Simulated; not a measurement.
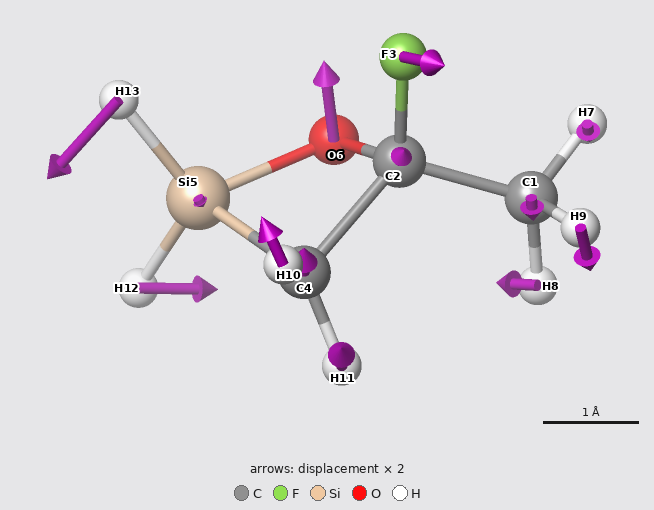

A relaxation of C₃H₇FOSi. The starting structure is drawn; purple arrows show the displacements, 2 times their true length. The two geometries are superimposed by the best rigid fit.

A ball-and-stick model, seen at a tilt.

The run prepares the start of a later molecular dynamics calculation, from a guessed geometry.

These are results of RKS PBE0/STO-3G, not measurements. Set-up: no spin polarisation; force threshold 0.02 eV/Å; at most 40 steps.

**Describe the change and its energy.**

After 10 geometry steps the energy has fallen by 21.8 kcal/mol. The largest force component goes from 4.8 to 0.0073 eV/Å. H13 moves most after the best rigid fit: 0.63 Å. By element the largest moves are H 0.63 Å, O 0.49 Å, F 0.36 Å, C 0.20 Å, Si 0.06 Å. Among the contacts that change: Si5–O6 1.644 → 1.744 Å, C1–C2 1.467 → 1.566 Å, C1–H9 1.173 → 1.098 Å, C4–Si5 1.812 → 1.861 Å. Bond angles that change, for instance: H12–Si5–H13 117.8° → 109.0°, C4–C2–O6 93.9° → 100.5°, C4–Si5–H13 113.5° → 118.3°. Among other motions, torsion angles change about C2–O6 by about 25°, Si5–O6 by about 20°, C4–Si5 by about 20°. The run took 29 s on 1 thread of Intel(R) Xeon(R) Platinum 8488C (Sapphire Rapids) (shared host), peak memory 0.17 GiB.

Limits of the set-up: STO-3G is a minimal basis, so the numbers are rough.
